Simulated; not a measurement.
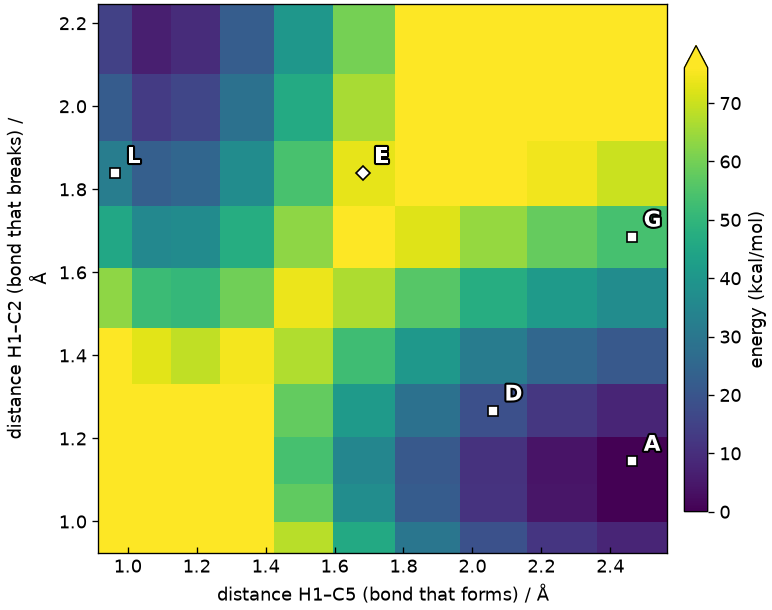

The reacting system C3H5F (one molecule; an intramolecular 1,3-shift). 
- The first coordinate is: distance H1–C5 (bond that forms); the second: distance H1–C2 (bond that breaks).
- Relaxed at each point: all other coordinates.
- Grid: 10 × 10 points.
- Points are written as (first, second).
- All energies are given in kcal/mol relative to the lowest grid point.
- Energies and slopes of some neighbouring points disagree (a jump in structure or state, or too coarse a mesh). The reference is spin-restricted, so regions where a bond is pulled apart into radicals lie too high.
- These are results of RKS PBE0-D4/def2-SVP, not measurements.

The picture shows one coloured cell a grid point, one colour for all values above the top of the scale, lettered points.

Q: Is A the lowest point of the computed grid?

A: Yes. A, at (2.463 Å, 1.146 Å), has the lowest energy of the grid.

Q: Rank the lettered points by energy, lowest first.

A: A (0 kcal/mol), D (19 kcal/mol), L (32 kcal/mol), G (54 kcal/mol), E (73 kcal/mol).

Cost: the run behind this (9 atoms in its input) took 22 min of wall time on one thread of Intel Xeon Platinum 8259CL (Skylake/Cascade Lake). The command was `dft run input.yaml --threads 1 --pin off --max-ram 2560MiB --backend cpu --events-out ev --progress --plain --runs-dir out`. The host was shared, so the time is rough. The program was a development build.
